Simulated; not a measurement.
# How the atoms sit in Al₃GaAs₄

Al₃GaAs₄ in the tetragonal space group P4̄m2, a = 4.011 Å and c = 11.335 Å. Cell and atoms were relaxed with PBEsol.

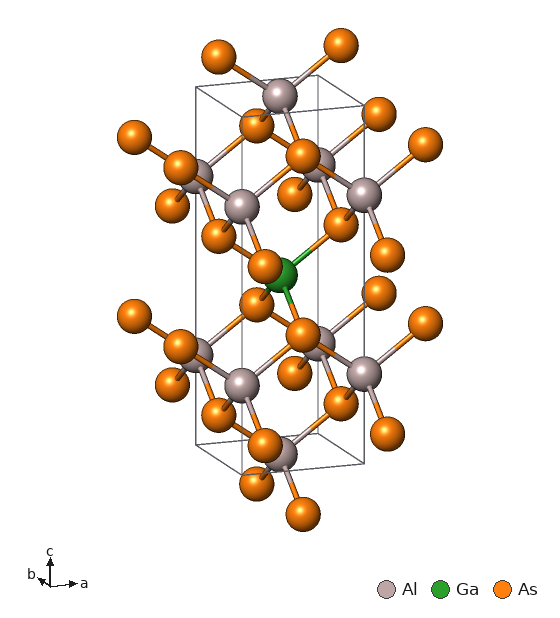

The frame is the conventional cell. Atoms beyond the cell are drawn where they complete the neighbours of those inside.

## Questions

1. How many As atoms surround each Al, and how are they arranged?
2. By how many As atoms is Ga surrounded, and in which shape?

## Answers

1. Four As, at the corners of a regular tetrahedron, 2.45–2.46 Å away.
2. Four As, at the corners of a regular tetrahedron, 2.45 Å away.

The structure was constructed for the calculation and doesn't come from an experiment.

Measured cost: 49 s on 4 threads of Arm Neoverse N1, shared host (cell relaxation, PBEsol, Al3GaAs4, 8 atoms, k-mesh 8×8×2, cutoff 420 eV).
